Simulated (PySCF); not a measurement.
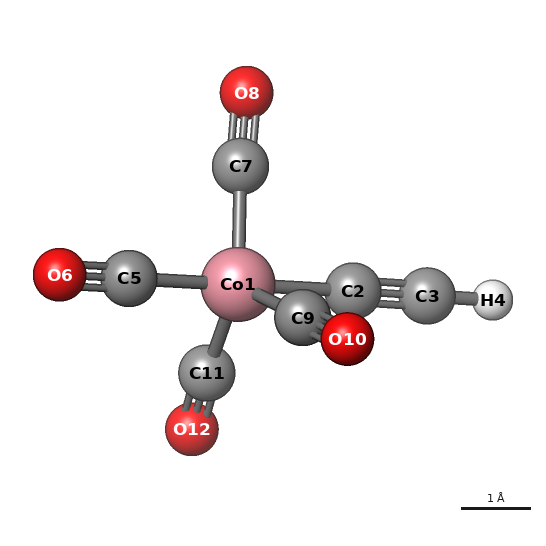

Numbered structure. The species is neutral and a spin singlet. The geometry was computed by an optimisation with PBE0-D3(BJ)/def2-SVP. No frequency run is at hand to confirm it as a minimum.

### What is the geometry at C7?

C7 has 2 neighbours (Co1 at 1.80, O8 at 1.14 Å); the arrangement is linear.

### How are the neighbours of atom 2 arranged?

C2 has 2 neighbours (Co1 at 1.89, C3 at 1.22 Å); the arrangement is linear.

### What is the geometry at C9?

C9 has 2 neighbours (Co1 at 1.80, O10 at 1.14 Å); the arrangement is linear.

### Describe the coordination of atom 3.

C3 has 2 neighbours (C2 at 1.22, H4 at 1.07 Å); the arrangement is linear.

Timing: the PBE0-D3(BJ)/def2-SVP geometry optimisation behind this (12 atoms in its input) took 2 min of wall time on one thread of Intel Xeon 6975P-C, with a peak memory of 0.76 GiB. The host was shared, so the time is rough.
